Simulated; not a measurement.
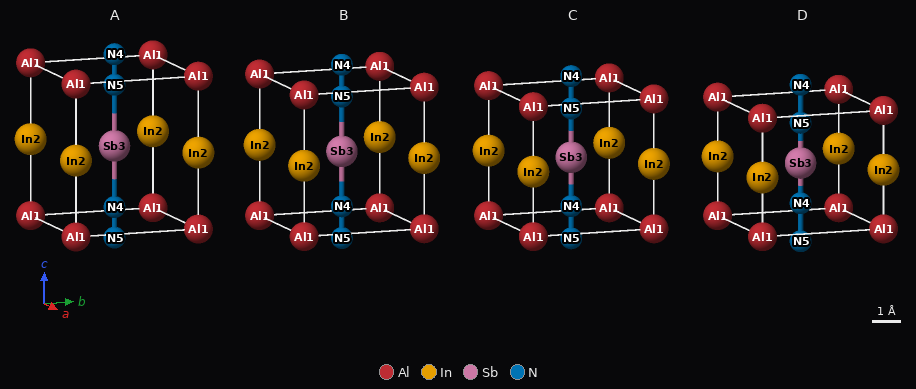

4 geometries from one relaxation of a crystal of AlInSbN2 (a generated structure, set up in P4/mmm) (coarse preliminary run), in shuffled order. Style: ball-and-stick. Shown: the cell of the calculation, slightly off an axis.

Method: DFT PBE, scalar-relativistic, plane waves, PAW. (plane-wave cutoff 420 eV; k-point mesh 4 × 4 × 4; occupations gaussian; smearing width 0.1 eV; no spin polarisation; cell and atoms relaxed; force threshold 0.04 eV/Å; at most 70 steps)

Question: Put them in the order of the run, from the start to the converged end.

Answer: D, C, B, A. They are steps 0, 2, 4, 14, at +3075 meV per atom, +745 meV per atom, +158 meV per atom relative to the last. The energy falls by 3075 meV per atom in 12 accepted moves (14 points after the start). Largest force component: 32 eV/Å at the start, 0.01 eV/Å at the end. The pressure goes from 57.34 to 0.03 GPa. The SCF was repeated twice at an unchanged geometry on a basis and grid sized afresh for the cell, which shifted the energy by 61.8 meV per atom at most. The largest moves relative to the cell, 0.35 Å, are those of N4 and N5. N5 goes along +c. In and Al and Sb stay in place. The volume changes by +31.9 %, with a = b 4.758 → 4.812 Å (+1.1 %), c 4.434 → 5.721 Å (+29.0 %). Among the contacts that change: Sb3–N4 1.505 → 2.288 Å, Al1–In2 2.217 → 2.860 Å, N4–N5 1.424 → 1.145 Å. The space group stays P4/mmm (No. 123).

Limits of the set-up: layers or molecules are held without a dispersion correction, so their spacing is unreliable.

Run time: the PBE cell relaxation behind this (5 atoms in its input) took 46 s of wall time on one thread of Arm Neoverse V2, with a peak memory of 0.42 GiB. Launch command: `dft run input.yaml --threads 1 --pin off --max-ram 2560MiB --backend cpu --events-out ev --progress --plain --runs-dir out`. The host was shared, and the program was a development build.
